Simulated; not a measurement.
Phonon calculation, with input and output: InGaN$_{2}$

InGaN$_{2}$ (I-42d, 8 atoms in the cell), computed with DFT PBE, scalar-relativistic, plane waves, PAW.

The structure was made by a generator, so it may or may not be a known phase. The run did not end well. Figures and captions count atoms from 1; the log counts them from 0 in places.

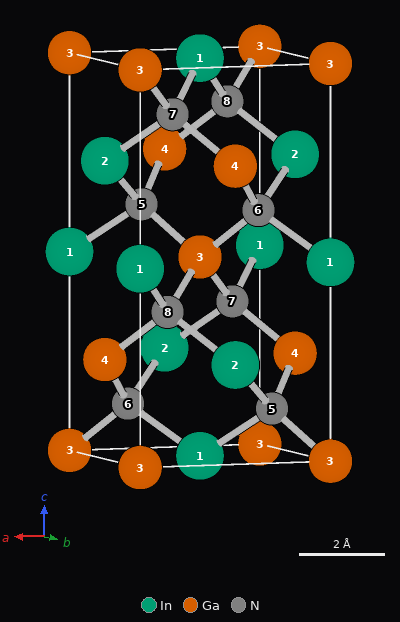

Fig. 1: The input geometry (ball-and-stick view of the cell 2 times as large as that of the calculation, set on its symmetry axes, seen at an oblique angle; atoms are numbered from 1 in the order of the input).

## Input
```yaml
crystal:
  lattice:
    - [-2.4090401786, 2.4090401786, 4.7390707849]
    - [2.4090401786, -2.4090401786, 4.7390707849]
    - [2.4090401786, 2.4090401786, -4.7390707849]
  atoms:
    - { symbol: In, position: [0.5, 0.5, 0.0] }
    - { symbol: In, position: [0.25, 0.75, 0.5] }
    - { symbol: Ga, position: [0.0, 0.0, 0.0] }
    - { symbol: Ga, position: [0.75, 0.25, 0.5] }
    - { symbol: "N", position: [0.875, 0.3394832834, 0.9644832834] }
    - { symbol: "N", position: [0.375, 0.9105167166, 0.0355167166] }
    - { symbol: "N", position: [0.6605167166, 0.625, 0.5355167166] }
    - { symbol: "N", position: [0.0894832834, 0.125, 0.4644832834] }
basis:
  ecutwfc: 420
kpoints:
  mp_grid: { grid: [10, 10, 10] }
hamiltonian:
  xc: pbe
scf:
  occupations: { method: fixed }
output:
  eigenvalues: true
phonons:
  method: dfpt
  dielectric: true
  rigid_motions: translations
  eigenvectors: true
```

Launch command:
```bash
dft run input.yaml --threads 4 --pin off --max-ram 8192MiB --backend cpu --events-out ev --progress --plain --runs-dir out
```

## Output
```
Engine: dft, aarch64-unknown-linux-gnu
Pseudopotentials: kind: paw
Pseudopotential: In, paw, valence charge 13, recommended cutoff 420 eV (normal), In.paw
Pseudopotential: Ga, paw, valence charge 13, recommended cutoff 420 eV (normal), Ga.paw
Pseudopotential: N, paw, valence charge 5, recommended cutoff 420 eV (normal), N.paw
Functional definition: PBE
  parameter kappa = 0.804
  parameter beta = 0.06672455060314922
  exchange = pbe_x(kappa = kappa, mu = beta*pi^2/3)
  correlation = pbe_c(beta = beta)
Crystal: 8 atoms, lattice volume = 110.012 Å³
Basis set: ecut = 420 eV, 2107 PW (Γ), exchange–correlation on 80×80×80 points (8 copies of the dense FFT grid, shifted against one another)
Bands: 44, of which v1, the nominal top of the filled ones, is band 36 counted from 1 (35 counted from 0)
Symmetry: 8 space group operations
k-points: 504 of 1000 (irreducible under 1 space group operation, time reversal used)
Non-local potential: In, projectors of the file, l = 0: 2, l = 1: 2, l = 2: 2, l = 3: 2
Non-local potential: Ga, projectors of the file, l = 0: 2, l = 1: 2, l = 2: 3, l = 3: 1
Non-local potential: N, projectors of the file, l = 0: 2, l = 1: 2, l = 2: 1
PAW form: soft (Blöchl's): semilocal exchange-correlation on the pseudo side does not see the compensation charge
PAW one-centre angular grid: In, 590 points (default); XC on 64 Gauss nodes
PAW one-centre angular grid: Ga, 590 points (default); XC on 64 Gauss nodes
PAW one-centre angular grid: N, 110 points (default); XC on 64 Gauss nodes
Initial density: superposition of atomic densities (neutral atoms: chi_scale 0, normalization atom), corrected by the library's trained network
Initial wavefunctions: pseudopotential atomic-orbital guess
Functional: x = pbe(κ = 0.804, μ = 0.2195149727645171), c = pbe(β = 0.06672455060314922)
SCF iter   1: F=—  HF=-20298.843434 eV  |F-HF|=—  |Δ(HF+E_count)|=         —  Δρ=2.13e-3  dr2=5.34e-3  ethr=1.77e-3  ⟨swp⟩=5.0  Hψ=70262  notcnv=0  defer=2875
preconditioner: auto → Resta (q_TF=auto, 2.542 Å⁻¹)  ε∞=4.8  [insulator: Δε(μ)=0.301 eV  Ē_g=15.409 eV  n_scr=30 (ndim 8)  ℏωp=30.0 eV  f_vac=0.002  ε∞_Penn≈4.8]
SCF iter   2: F=—  HF=-20298.843016 eV  |F-HF|=—  |Δ(HF+E_count)|=   4.18e-4  Δρ=9.02e-4  dr2=5.92e-4  ethr=7.42e-6  ⟨swp⟩=2.1  Hψ=45325  notcnv=0  defer=3023
SCF iter   3: F=—  HF=-20298.843131 eV  |F-HF|=—  |Δ(HF+E_count)|=   1.15e-4  Δρ=3.74e-4  dr2=1.43e-4  ethr=8.22e-7  ⟨swp⟩=2.3  Hψ=36327  notcnv=0  defer=3023
SCF iter   4: F=—  HF=-20298.843175 eV  |F-HF|=—  |Δ(HF+E_count)|=   4.38e-5  Δρ=8.62e-5  dr2=9.15e-6  ethr=1.98e-7  ⟨swp⟩=2.0  Hψ=36566  notcnv=0  defer=2461
SCF iter   5: F=—  HF=-20298.843175 eV  |F-HF|=—  |Δ(HF+E_count)|=   1.86e-7  Δρ=5.79e-5  dr2=2.51e-6  ethr=1.27e-8  ⟨swp⟩=2.0  Hψ=38549  notcnv=0  defer=1674
SCF iter   6: F=—  HF=-20298.843176 eV  |F-HF|=—  |Δ(HF+E_count)|=   1.49e-6  Δρ=9.24e-6  dr2=1.02e-7  ethr=3.49e-9  ⟨swp⟩=3.0  Hψ=42349  notcnv=0  defer=1596
SCF iter   7: F=—  HF=-20298.843176 eV  |F-HF|=—  |Δ(HF+E_count)|=   1.08e-7  Δρ=1.45e-6  dr2=2.80e-9  ethr=1.41e-10  ⟨swp⟩=2.2  Hψ=32436  notcnv=0  defer=1596
SCF iter   8: F=-20298.843176 eV  HF=-20298.843176 eV  |F-HF|=9.82e-11  |Δ(HF+E_count)|=   3.28e-9  Δρ=2.87e-7  dr2=9.42e-11  ethr=1.00e-12  ⟨swp⟩=12.0  Hψ=151470  notcnv=0
SCF 1 converged in 8 iterations: F = -20298.843176 eV  dr2 = 9.42e-11
  greatest PAW one-centre occupation: 0.995 electrons in one spin orbital (limit 2), on the Ga atom at site 3 (counted from 0), in its partial waves of l = 2
```

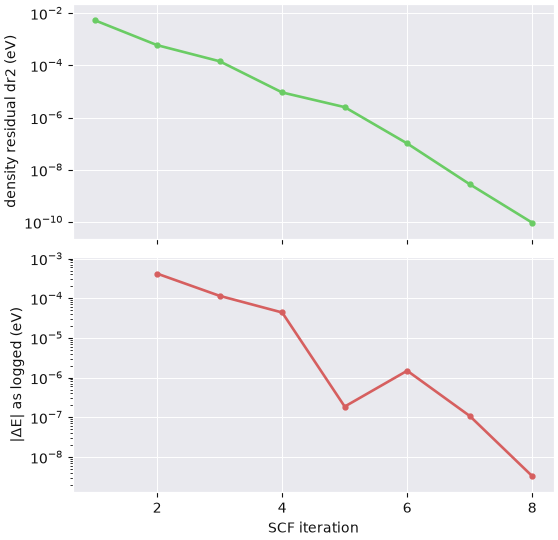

Fig. 2: Convergence of the self-consistent field: density residual dr2 and size of the energy change against the SCF iteration. The run ended after 8 iterations.

```
NSCF: frozen V_eff on 4 k-points
DFPT response loops at Γ: preconditioner auto → Resta (q_TF=auto, 2.542 Å⁻¹)  ε∞=13.7 (no band partly filled); β = 1.00, the filter's whole step (`scf.mixing.beta` (0.50) is not read by the response loops at its default; to damp them type it under 1.00, their step now; it binds the ground state too); Broyden in place of MSR1
the run's response loops start from zero, take more passes and end by a threshold: the memory limit or budget leaves too little room for the subspace of the ground state's own states beside the solves, or none could be made (phonons.method)
WARN: field response: the 10×10×10 k-mesh looks too coarse for the field response at k = (0.0000, 0.0000, 0.0000), direct gap 0.320 eV: take ε∞, Z* and everything formed from them as unconverged in the mesh. The response there varies over an interband length of 5.59 Å as this mesh's differences read it, which a coarse mesh reads short; the mesh's real-space period, 48.2 Å, is under 14 times that, 78.3 Å: for the points inside a basis there was no room: the run's memory limit does not hold the making of the basis; else type a denser kpoints.mp_grid, and compare
```

## Outcome

| quantity | value |
| --- | --- |
| outcome | stopped at the time limit |
| space group (tolerance 0.01 Å) | I-42d (122) |
| hardware | 4 threads of Arm Neoverse V2, 24 GiB of memory available, shared host |
| wall time | 14 min (CPU time 56 min) |
| peak memory | 7.7 GiB |

## What went wrong

The run was cut off by its time limit, so the output is incomplete. The program warns: the k-point mesh is coarse for the field response.
